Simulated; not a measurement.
Molecular dynamics, with input and output: CH10ClNOSi (part 3 of 5)

Continued. System: CH10ClNOSi. Method: UKS PBE/STO-3G. It belongs to a series of runs on one base structure; here: dynamics from the start.

Geometry of the input (Å):
```
Si -1.1191  0.3372  -0.7319
C  0.0675  -1.4357  -0.3147
H  -0.9298  0.8363  -2.0921
H  -2.2837  -0.5780  -0.9073
Cl -2.0748  1.5642  0.6022
H  0.7825  0.8791  1.0177
N  0.6375  1.4091  -0.2023
H  0.1843  -0.7163  0.8804
O  0.6412  -0.0609  1.8748
H  -0.1719  -1.7457  -1.3334
H  -0.3519  -2.2467  0.2837
H  1.1591  -1.4722  -0.3156
H  0.4889  2.4040  -0.1069
H  1.4711  1.2500  -0.7530
H  1.4989  -0.4245  2.0983
```

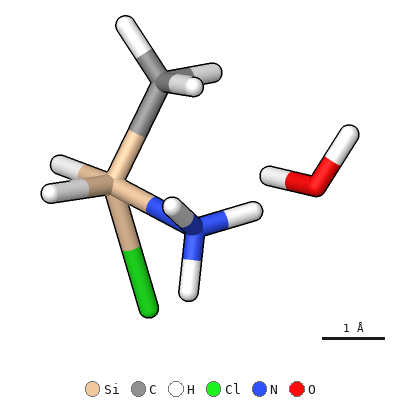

**Figure 1.** The geometry at step 41 of the log (stick view, seen at a tilt).

**Trajectory as extended XYZ, continued**
```
15
Properties=species:S:1:pos:R:3:forces:R:3 step=18 time_fs=9.0 energy=-24830.36621 temperature=904.8
Si   -1.1291    0.2878   -0.7330    2.7662  -1.2369  -0.6786
C     0.0970   -1.4005   -0.4090   -1.3548  -0.9687  -1.7492
H    -0.7456    0.9236   -1.9513    0.0436   0.1859  -1.0654
H    -2.3570   -0.3092   -1.2257   -0.2708  -0.9024   0.4190
Cl   -2.0541    1.5942    0.5953   -1.3464   0.9013   1.3168
H     1.0040    0.9862    0.7747   -0.0752  -1.5559   2.6150
N     0.5323    1.3199   -0.0978   -0.7629  -0.8035  -1.0295
H     0.1520   -0.7057    1.0801    1.4933   3.6058   3.4121
O     0.6830    0.0057    1.8832   -3.9572  -0.6932  -3.0198
H    -0.1943   -1.9755   -1.3912    0.6106   0.6982   1.7361
H    -0.2388   -2.0799    0.4373   -0.0865  -0.0605  -1.0146
H     1.2439   -1.4173   -0.3577   -1.4485   0.6090  -0.3894
H     0.4456    2.3124   -0.0467   -0.9488   3.1640   0.5281
H     1.2237    1.2419   -0.8158    2.1534  -0.6645  -2.4451
H     1.3108   -0.7066    2.0783    3.1841  -2.2787   1.3645
15
Properties=species:S:1:pos:R:3:forces:R:3 step=21 time_fs=10.5 energy=-24830.70604 temperature=1103.7
Si   -1.1231    0.2750   -0.7383    2.6167  -0.9538  -0.1637
C     0.0927   -1.3973   -0.4333   -2.1462   0.7506  -0.4674
H    -0.7335    0.9200   -1.9329    0.1261   0.3266  -1.4627
H    -2.3506   -0.2983   -1.2444   -0.4152  -0.9581   0.4118
Cl   -2.0536    1.6019    0.5975   -1.3574   0.6678   1.1363
H     1.0627    0.9331    0.8257   -1.5399  -0.4308   0.3011
N     0.5176    1.3111   -0.0881    0.8873  -0.3782   0.5953
H     0.1169   -0.6895    1.1173    1.6426   3.5901   3.2138
O     0.6931    0.0151    1.8905   -4.6397  -0.1507  -3.0016
H    -0.1602   -1.9973   -1.3112   -0.1001  -0.3358  -0.5865
H    -0.2368   -2.0396    0.4003   -0.1967  -0.5786   0.0720
H     1.1861   -1.3559   -0.3915    0.2917   0.5261  -0.1580
H     0.3873    2.3356   -0.0139   -0.3266   1.0108   0.1675
H     1.1956    1.1950   -0.8415    1.3652   0.0118  -1.6568
H     1.2842   -0.7111    2.0816    3.7923  -3.0977   1.5988
15
Properties=species:S:1:pos:R:3:forces:R:3 step=24 time_fs=12.0 energy=-24831.17206 temperature=1377.0
Si   -1.1150    0.2615   -0.7437    2.3023  -0.7077  -0.5371
C     0.0846   -1.3927   -0.4583   -2.9484   2.5466   1.0422
H    -0.7190    0.9227   -1.9449   -0.0273   0.1159  -1.1564
H    -2.3526   -0.3076   -1.2542   -0.2886  -0.7799   0.4850
Cl   -2.0539    1.6099    0.6005   -1.3305   0.4551   0.9970
H     1.0899    0.8705    0.8847   -2.0822   0.5647  -1.2175
N     0.5043    1.3018   -0.0778    2.5928   0.5881  -0.0663
H     0.1154   -0.5986    1.2213    0.6023   1.8036   1.4222
O     0.6975    0.0238    1.8941   -0.3614  -2.7635   0.0823
H    -0.1281   -2.0273   -1.2443   -0.6922  -1.7492  -3.0129
H    -0.2390   -2.0109    0.3648   -0.1954  -0.6389   1.1708
H     1.1345   -1.2829   -0.4286    1.9005   0.5545   0.0882
H     0.3222    2.3802    0.0223    0.4483  -1.5329  -0.2989
H     1.1955    1.1487   -0.9006   -0.3756   0.8589   0.6239
H     1.3323   -0.7737    2.1167    0.4553   0.6848   0.3775
15
Properties=species:S:1:pos:R:3:forces:R:3 step=26 time_fs=13.0 energy=-24831.00860 temperature=1280.8
Si   -1.1087    0.2522   -0.7476    1.9660  -0.4723  -1.0961
C     0.0763   -1.3874   -0.4742   -2.9232   2.3934   0.9315
H    -0.7095    0.9263   -1.9671   -0.2041  -0.1535  -0.6774
H    -2.3576   -0.3233   -1.2549   -0.0998  -0.5776   0.5570
Cl   -2.0545    1.6155    0.6028   -1.2798   0.3159   0.9025
H     1.0837    0.8341    0.9114   -2.0044   1.0456  -1.6968
N     0.4975    1.2960   -0.0709    2.9929   0.7546  -0.6517
H     0.1226   -0.5143    1.3098   -1.8564  -1.0509  -1.3209
O     0.6997    0.0278    1.8962    3.7278  -1.9954   3.6284
H    -0.1141   -2.0658   -1.2320   -0.5851  -1.5965  -2.9992
H    -0.2427   -1.9994    0.3536   -0.0494  -0.3913   1.4348
H     1.1204   -1.2277   -0.4527    1.8516   0.4454   0.1867
H     0.2831    2.3952    0.0435    0.7792  -2.3487  -0.4884
H     1.1934    1.1269   -0.9358   -1.0215   1.2201   1.6762
H     1.3748   -0.8132    2.1465   -1.2938   2.4111  -0.3865
15
Properties=species:S:1:pos:R:3:forces:R:3 step=29 time_fs=14.5 energy=-24830.73385 temperature=1127.6
Si   -1.0979    0.2379   -0.7541    1.2633   0.0281  -1.9082
C     0.0597   -1.3761   -0.4968   -1.7368   0.2447  -0.3799
H    -0.6993    0.9280   -2.0110   -0.4327  -0.5486   0.0918
H    -2.3662   -0.3567   -1.2459    0.2120  -0.2500   0.6445
Cl   -2.0561    1.6240    0.6067   -1.1645   0.1068   0.7301
H     1.0395    0.7990    0.9210   -1.4879   1.3591  -1.7632
N     0.4911    1.2882   -0.0615    2.6894   0.3884  -1.2785
H     0.0888   -0.4164    1.4101   -5.6438  -4.3354  -4.0550
O     0.7082    0.0321    1.9042    8.4820   0.3706   7.0852
H    -0.1023   -2.1475   -1.2623   -0.0450   0.4320  -0.9175
H    -0.2484   -1.9879    0.3613    0.3334   0.2097   0.9126
H     1.1287   -1.1381   -0.4854    0.2325  -0.1526   0.2364
H     0.2387    2.3755    0.0665    0.9129  -2.2920  -0.5478
H     1.1717    1.1164   -0.9574   -1.1359   1.3895   2.2279
H     1.4131   -0.8280    2.1828   -2.4790   3.0498  -1.0785
15
Properties=species:S:1:pos:R:3:forces:R:3 step=32 time_fs=16.0 energy=-24831.54327 temperature=1594.7
Si   -1.0862    0.2237   -0.7621    0.3726   0.5372  -2.3553
C     0.0400   -1.3644   -0.5200   -0.0983  -1.6087  -0.9266
H    -0.6983    0.9183   -2.0534   -0.5169  -0.7669   0.6428
H    -2.3704   -0.3955   -1.2231    0.4249   0.0305   0.6563
Cl   -2.0585    1.6325    0.6111   -0.9967  -0.1090   0.5136
H     0.9640    0.7921    0.8937   -0.5828   0.9749  -1.0461
N     0.4888    1.2810   -0.0541    1.5871  -0.5884  -1.6086
H    -0.0475   -0.3984    1.4377   -0.4345  -1.1795   0.1975
O     0.7267    0.0363    1.9208    2.4716  -1.3298   2.8489
H    -0.0920   -2.2208   -1.3133    0.1788   2.1536   0.8304
H    -0.2470   -1.9720    0.3880    0.6378   0.7023  -0.1062
H     1.1423   -1.0521   -0.5130   -1.3273  -0.9110   0.2300
H     0.2131    2.3090    0.0781    0.5104  -0.7004  -0.3025
H     1.1270    1.1352   -0.9330   -0.3205   1.1317   1.4993
H     1.4007   -0.7802    2.1970   -1.9064   1.6635  -1.0735
15
Properties=species:S:1:pos:R:3:forces:R:3 step=35 time_fs=17.5 energy=-24831.20650 temperature=1398.8
Si   -1.0742    0.2098   -0.7719   -0.5670   0.8544  -2.3301
C     0.0201   -1.3554   -0.5448    1.1147  -2.2633  -0.6076
H    -0.7081    0.8924   -2.0824   -0.4526  -0.7462   0.8480
H    -2.3657   -0.4338   -1.1864    0.4483   0.2272   0.5743
Cl   -2.0614    1.6410    0.6158   -0.7648  -0.3290   0.2773
H     0.8764    0.8049    0.8459    0.6411  -0.1620   0.7938
N     0.4888    1.2728   -0.0490   -0.3978  -1.6937  -1.5689
H    -0.1973   -0.4095    1.4644    3.6791   0.7004   2.4215
O     0.7487    0.0392    1.9414   -4.6731   1.0390  -0.6733
H    -0.0784   -2.2496   -1.3483    0.0878   2.6781   1.4601
H    -0.2323   -1.9415    0.4128    0.6726   0.8506  -0.8740
H     1.1291   -0.9853   -0.5358   -1.8085  -1.3809   0.1808
H     0.1974    2.2295    0.0838   -0.4703   2.0383   0.2477
H     1.0772    1.1777   -0.8790    1.5448   0.5074  -0.7799
H     1.3511   -0.7009    2.1900    0.9458  -2.3202   0.0301
15
Properties=species:S:1:pos:R:3:forces:R:3 step=38 time_fs=19.0 energy=-24830.63504 temperature=1070.3
Si   -1.0626    0.1966   -0.7835   -1.3237   0.9776  -1.8630
C     0.0020   -1.3503   -0.5706    1.6036  -1.8337   0.1823
H    -0.7275    0.8507   -2.0938   -0.2984  -0.5064   0.6338
H    -2.3518   -0.4674   -1.1374    0.2551   0.3250   0.4214
Cl   -2.0648    1.6492    0.6206   -0.5276  -0.5006   0.0807
H     0.8026    0.8138    0.8157    1.8039  -1.3956   2.8031
N     0.4882    1.2622   -0.0465   -2.4891  -0.9980  -1.9318
H    -0.2727   -0.4077    1.5401    4.6496   1.1076   2.5119
O     0.7646    0.0436    1.9614   -8.0134   3.8496  -1.8534
H    -0.0631   -2.2224   -1.3533   -0.1379   2.0703   1.1061
H    -0.2036   -1.8934    0.4196    0.4371   0.6295  -1.0701
H     1.0788   -0.9474   -0.5548   -1.1590  -1.3734   0.0736
H     0.1723    2.1908    0.0945   -1.0333   2.9126   0.5809
H     1.0604    1.2315   -0.8415    3.0827   0.0975  -2.6078
H     1.3217   -0.6712    2.1836    3.1504  -5.3619   0.9325
15
Properties=species:S:1:pos:R:3:forces:R:3 step=41 time_fs=20.5 energy=-24831.61869 temperature=1640.5
Si   -1.0520    0.1842   -0.7965   -1.7185   1.0583  -0.9826
C    -0.0132   -1.3484   -0.5960    1.2105  -0.2200   1.5424
H    -0.7533    0.7985   -2.0923   -0.1127  -0.1133  -0.0094
H    -2.3326   -0.4942   -1.0793   -0.0978   0.3223   0.2469
Cl   -2.0685    1.6572    0.6255   -0.3636  -0.5619  -0.0356
H     0.7658    0.7955    0.8409    1.9441  -1.1000   2.0283
N     0.4841    1.2502   -0.0471   -2.1281   1.0598  -2.9147
H    -0.2507   -0.3829    1.6686    3.7984   0.8772   1.7643
O     0.7705    0.0524    1.9792   -4.4343   0.0004   0.1616
H    -0.0508   -2.1530   -1.3364   -0.4174   0.0773  -0.4272
H    -0.1658   -1.8322    0.4046    0.0057   0.0496  -0.6142
H     1.0053   -0.9381   -0.5722    0.5494  -0.7756  -0.0840
H     0.1272    2.2091    0.1165   -0.3306   0.5989   0.2745
H     1.1049    1.2880   -0.8531    1.8230   0.0321  -0.7058
H     1.3500   -0.7431    2.1931    0.2721  -1.3052  -0.2447
15
Properties=species:S:1:pos:R:3:forces:R:3 step=44 time_fs=22.0 energy=-24831.68809 temperature=1682.8
Si   -1.0428    0.1726   -0.8102   -1.8641   1.2175   0.0705
C    -0.0263   -1.3468   -0.6186    0.4701   1.8540   2.9469
H    -0.7816    0.7438   -2.0913    0.0460   0.3001  -0.8341
H    -2.3156   -0.5141   -1.0159   -0.4532   0.2608   0.0989
Cl   -2.0725    1.6648    0.6304   -0.2470  -0.5316  -0.0944
H     0.7696    0.7551    0.9068    1.2471   0.1922  -0.5681
N     0.4768    1.2397   -0.0520   -0.3419   2.1242  -2.6369
H    -0.1522   -0.3411    1.8340   -0.4210  -0.5433   0.4218
O     0.7705    0.0614    1.9972    1.8949  -2.5590   2.4858
H    -0.0475   -2.0832   -1.3300   -0.6455  -2.5052  -2.5109
H    -0.1280   -1.7704    0.3771   -0.4710  -0.7497   0.3402
H     0.9442   -0.9450   -0.5916    2.5040   0.1221  -0.2686
H     0.0751    2.2410    0.1442    0.5112  -1.5139  -0.1793
H     1.1873    1.3449   -0.8795   -0.3707  -0.2141   1.7123
H     1.3864   -0.8447    2.1985   -1.8590   2.5460  -0.9841
15
Properties=species:S:1:pos:R:3:forces:R:3 step=47 time_fs=23.5 energy=-24830.95829 temperature=1262.4
Si   -1.0350    0.1619   -0.8239   -2.0297   1.5785   0.7519
C    -0.0384   -1.3422   -0.6363    1.1129   1.6048   1.9413
H    -0.8090    0.6952   -2.1077    0.0967   0.5201  -1.2845
H    -2.3080   -0.5283   -0.9503   -0.6216   0.2225  -0.0157
Cl   -2.0766    1.6721    0.6352   -0.1280  -0.4748  -0.1429
H     0.7997    0.7180    0.9622    0.1988   1.0030  -2.2929
N     0.4689    1.2324   -0.0609    1.1019   2.1775  -1.6421
H    -0.0683   -0.3131    2.0101   -6.5903  -2.6041   0.0503
O     0.7733    0.0674    2.0184    8.4740  -1.7170   2.9490
H    -0.0577   -2.0625   -1.3731   -0.6930  -2.3754  -2.0322
H    -0.1000   -1.7244    0.3566   -0.7576  -1.3595   1.0817
H     0.9338   -0.9504   -0.6167    2.6378   0.2951  -0.4573
H     0.0332    2.2428    0.1685    0.8312  -2.1122  -0.4144
H     1.2633    1.3971   -0.8719   -1.6497  -0.4760   2.4374
H     1.3860   -0.8958    2.1840   -1.9835   3.7176  -0.9296
15
Properties=species:S:1:pos:R:3:forces:R:3 step=50 time_fs=25.0 energy=-24831.61293 temperature=1638.5
Si   -1.0287    0.1525   -0.8371   -2.3849   2.1434   0.6671
C    -0.0482   -1.3349   -0.6505    3.2198  -0.5816  -0.2493
H    -0.8346    0.6574   -2.1504    0.0254   0.4373  -0.9364
H    -2.3133   -0.5376   -0.8851   -0.4970   0.2516  -0.1282
Cl   -2.0808    1.6791    0.6400    0.0215  -0.4320  -0.2198
H     0.8341    0.7013    0.9701   -0.8594   1.1476  -2.7378
N     0.4627    1.2284   -0.0723    1.9772   1.3594  -0.6471
H    -0.1050   -0.3319    2.1882   -2.3776  -0.1966   0.0365
O     0.7862    0.0706    2.0435    3.6064  -2.8537   2.4739
H    -0.0826   -2.0895   -1.4563   -0.5560  -0.1490   0.5714
H    -0.0878   -1.7067    0.3575   -0.7444  -1.3606   0.6928
H     0.9768   -0.9511   -0.6514    0.7435  -0.3878  -0.4999
H     0.0082    2.2012    0.1843    0.5996  -1.4144  -0.3093
H     1.3055    1.4394   -0.8137   -1.8820  -0.5662   1.9097
H     1.3447   -0.8703    2.1499   -0.8921   2.6027  -0.6237
15
Properties=species:S:1:pos:R:3:forces:R:3 step=53 time_fs=26.5 energy=-24831.67156 temperature=1674.1
Si   -1.0243    0.1447   -0.8498   -2.9135   2.6223   0.0732
C    -0.0523   -1.3287   -0.6650    4.8120  -2.4078  -0.8958
H    -0.8596    0.6287   -2.2124   -0.0684   0.2039  -0.0343
H    -2.3289   -0.5415   -0.8226   -0.1419   0.3116  -0.2673
Cl   -2.0849    1.6859    0.6446    0.2159  -0.4059  -0.3384
H     0.8507    0.7086    0.9213   -1.4611   0.7935  -1.8418
N     0.4594    1.2264   -0.0848    1.9656  -0.3903   0.1540
H    -0.1938   -0.3565    2.3646    2.7259   1.9277  -1.2605
O     0.8038    0.0705    2.0720   -3.6304  -0.3490   2.6613
H    -0.1194   -2.1213   -1.5290   -0.3343   1.2619   2.2164
H    -0.0913   -1.7175    0.3720   -0.5513  -0.8623  -0.5126
H     1.0361   -0.9598   -0.6966   -1.0635  -0.9652  -0.3228
H    -0.0048    2.1309    0.1943   -0.2191   0.3103   0.2194
H     1.3091    1.4700   -0.7160   -0.8411  -0.3057   0.4077
H     1.2864   -0.7942    2.1025    1.5052  -1.7450  -0.2586
15
Properties=species:S:1:pos:R:3:forces:R:3 step=56 time_fs=28.0 energy=-24831.05503 temperature=1317.3
Si   -1.0222    0.1389   -0.8624   -3.3818   2.7348  -0.5101
C    -0.0479   -1.3267   -0.6810    5.0298  -3.3012  -0.5467
H    -0.8861    0.6045   -2.2751   -0.1091   0.0226   0.8331
H    -2.3475   -0.5387   -0.7659    0.2569   0.3378  -0.4226
Cl   -2.0890    1.6924    0.6489    0.4353  -0.3662  -0.4627
H     0.8371    0.7322    0.8345   -1.2754  -0.0859   0.1667
N     0.4590    1.2238   -0.0971    0.3644  -1.7665   0.3709
H    -0.2298   -0.3429    2.5149    4.2320   2.0220  -2.0496
O     0.8170    0.0701    2.1042   -6.4970   3.3006   2.8395
H    -0.1633   -2.1277   -1.5563   -0.1334   1.5355   2.4848
H    -0.1066   -1.7467    0.3759   -0.2938  -0.2966  -1.4432
H     1.0744   -0.9885   -0.7485   -1.7920  -1.0711  -0.0602
H    -0.0228    2.0670    0.2091   -1.1365   1.7991   0.8019
H     1.2969    1.4949   -0.6105    1.4119   0.4463  -1.5760
H     1.2595   -0.7556    2.0484    2.8888  -5.3110  -0.4257
15
Properties=species:S:1:pos:R:3:forces:R:3 step=59 time_fs=29.5 energy=-24831.44942 temperature=1544.9
Si   -1.0227    0.1353   -0.8754   -3.4250   2.4377  -0.7868
C    -0.0346   -1.3305   -0.6980    3.9165  -3.0455   0.1923
H    -0.9148    0.5811   -2.3206   -0.1032  -0.0324   1.2980
H    -2.3608   -0.5287   -0.7183    0.5246   0.2902  -0.5499
Cl   -2.0927    1.6987    0.6531    0.6323  -0.2712  -0.5289
H     0.7974    0.7528    0.7528   -0.2889  -1.5601   2.8864
N     0.4591    1.2189   -0.1091   -1.4637  -0.1272  -1.0671
H    -0.1776   -0.2871    2.6221    3.7482   1.2184  -2.1384
O     0.8220    0.0732    2.1401   -3.3512  -0.0499   2.0333
H    -0.2104   -2.1026   -1.5319   -0.0810   0.8169   1.5526
H    -0.1283   -1.7826    0.3501   -0.0248   0.0710  -1.5628
H     1.0758   -1.0396   -0.8018   -1.3575  -0.7798   0.1469
H    -0.0633    2.0382    0.2397   -0.9724   1.2783   0.5813
H     1.3126    1.5289   -0.5365    2.1402   0.8590  -2.1297
H     1.2867   -0.8162    1.9864    0.1060  -1.1054   0.0728
15
Properties=species:S:1:pos:R:3:forces:R:3 step=62 time_fs=31.0 energy=-24831.77700 temperature=1735.7
Si   -1.0257    0.1335   -0.8890   -2.8077   1.9268  -0.6495
C    -0.0143   -1.3396   -0.7145    1.7650  -1.5499   1.2930
H    -0.9457    0.5571   -2.3390   -0.0821   0.0280   1.2487
H    -2.3632   -0.5127   -0.6824    0.5682   0.1494  -0.6053
Cl   -2.0961    1.7048    0.6568    0.7414  -0.1311  -0.5039
H     0.7508    0.7415    0.7300    0.2752  -1.9991   3.6400
N     0.4573    1.2139   -0.1226   -0.8593   2.5966  -1.8152
H    -0.0489   -0.2063    2.6856    0.5837  -0.3732  -0.6806
O     0.8226    0.0765    2.1785    1.8466  -2.1415  -0.7689
H    -0.2598   -2.0615   -1.4760   -0.4076  -0.8589  -0.5191
H    -0.1505   -1.8176    0.2920    0.1994   0.1304  -0.7667
H     1.0500   -1.1071   -0.8523    0.2675  -0.2355   0.1539
H    -0.1234    2.0355    0.2819   -0.0024  -0.1789  -0.2330
H     1.3690    1.5792   -0.5053   -0.0369   0.0484  -0.9760
H     1.3179   -0.9028    1.9271   -2.0510   2.5884   1.1826
15
Properties=species:S:1:pos:R:3:forces:R:3 step=65 time_fs=32.5 energy=-24831.19838 temperature=1400.6
Si   -1.0309    0.1331   -0.9030   -1.6778   1.4133  -0.0688
C     0.0091   -1.3515   -0.7288   -0.6052   0.0017   1.5436
H    -0.9784    0.5338   -2.3313   -0.0586   0.1901   0.6858
H    -2.3537   -0.4936   -0.6594    0.3671  -0.0875  -0.5725
Cl   -2.0991    1.7108    0.6603    0.7301  -0.0169  -0.4365
H     0.7085    0.6907    0.7798   -0.0717  -0.4096   1.1266
N     0.4542    1.2125   -0.1385    0.4772   2.7601   0.7147
H     0.0867   -0.1345    2.7395   -5.2168  -2.3011   3.2556
O     0.8259    0.0773    2.2157    8.0549  -1.2708  -5.6374
H    -0.3183   -2.0385   -1.4310   -0.8528  -2.1041  -2.2283
H    -0.1686   -1.8502    0.2187    0.3157  -0.1334   0.7309
H     1.0307   -1.1799   -0.8999    2.2089   0.1959  -0.0795
H    -0.1840    2.0301    0.3194    0.7875  -0.9621  -0.8802
H     1.4256    1.6305   -0.4957   -1.9351  -0.8843  -0.0282
H     1.3077   -0.9380    1.8924   -2.5233   3.6087   1.8743
```

Timing: the PBE/STO-3G dynamics run behind this (15 atoms in its input) needed 9.1 min on one thread (processor not recorded). Launch command: `dft run input.yaml --threads 1 --pin off --max-ram 2048MiB --backend cpu --events-out ev --progress --plain --runs-dir out`. The program was a development build.
